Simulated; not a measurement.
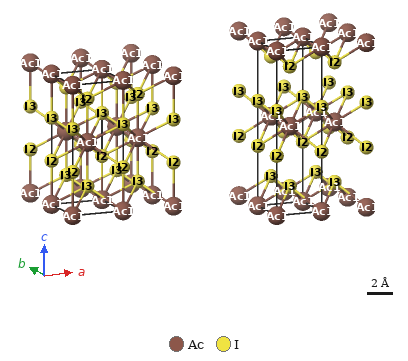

Two geometries of crystalline AcI$_{2}$ (built on the MoSi2 type) (coarse preliminary run), drawn at one scale. One is the start of a relaxation, the other its converged end. The picture is a ball-and-stick view of the conventional cell (2 times the calculation's cell), repeated 2 × 2 × 1 with one cell outlined, seen slightly off an axis. Lengths and directions refer to the drawn axes.

These are results of DFT PBEsol, scalar-relativistic, plane waves, PAW, not measurements. (plane-wave cutoff 600 eV; k-point mesh 6 × 6 × 6; occupations gaussian; smearing width 0.05 eV; no spin polarisation; cell relaxed at fixed volume; force threshold 0.04 eV/Å; at most 40 steps)

Q: Which of the two is the end point?

A: The right one is the relaxed one. The largest moves relative to the cell, 0.39 Å, are those of I2 and I3. I3 goes along −c. Ac stays in place. The drawn cell changes at constant volume: a = b 4.510 → 4.015 Å (−11.0 %), c 11.037 → 13.925 Å (+26.2 %). Among the contacts that change: Ac1–I2 3.701 → 5.060 Å, Ac1–I2 (another image) 3.671 → 3.418 Å. Near contacts open: Ac1–I2 (3.70 → 5.06 Å), Ac1–I3 (3.70 → 5.06 Å). Bond angles that change, for instance: Ac1–I2–Ac1 120.6° → 112.3°, Ac1–I2–Ac1 75.8° → 71.9°. The space group stays I4/mmm (No. 139). After 6 accepted moves (7 points after the start) the energy has fallen by 191 meV per atom. The largest force component goes from 0.49 to 0.015 eV/Å. The pressure goes from −3.91 to −0.08 GPa. The SCF was repeated once at an unchanged geometry on a basis and grid sized afresh for the cell, which shifted the energy by 2.9 meV per atom at most. The run took roughly 4 core-minutes on a shared host.

Limits of the set-up: an odd number of electrons was run without spin polarisation, which fails if the electron would localise.
